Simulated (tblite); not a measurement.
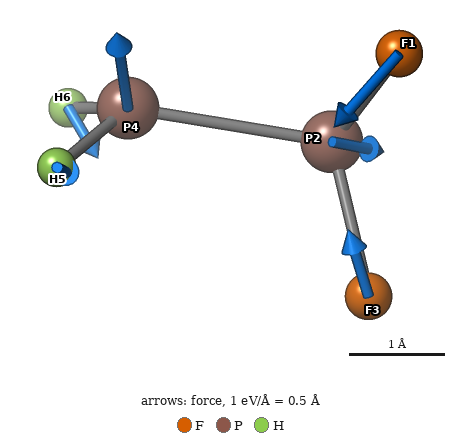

Starting geometry of PF$_{2}$PH$_{2}$ with the computed forces as blue arrows. A ball-and-stick model, seen at a tilt.

These are results of GFN2-xTB geometry optimisation, gas phase (tblite 0.8.0), not measurements. 

**What follows when this structure is relaxed?**

It isn't relaxed: the largest force vector, on P4, is 2.44 eV/Å. The final displacements follow the starting forces only in part (cosine between the two patterns 0.45). The energy falls by 43.8 kcal/mol in 58 geometry steps. The largest move after the best rigid fit is that of H5, 1.20 Å. Largest moves by element: H 1.20 Å, F 0.88 Å, P 0.60 Å. Near-neighbour distances that change, for instance: F1–P2 1.731 → 1.621 Å, P2–F3 1.723 → 1.621 Å, P4–H5 1.444 → 1.397 Å, P4–H6 1.422 → 1.397 Å. Bond angles that change, for instance: P2–P4–H5 116.2° → 89.8°, H5–P4–H6 115.7° → 92.3°, F3–P2–P4 112.1° → 97.5°.
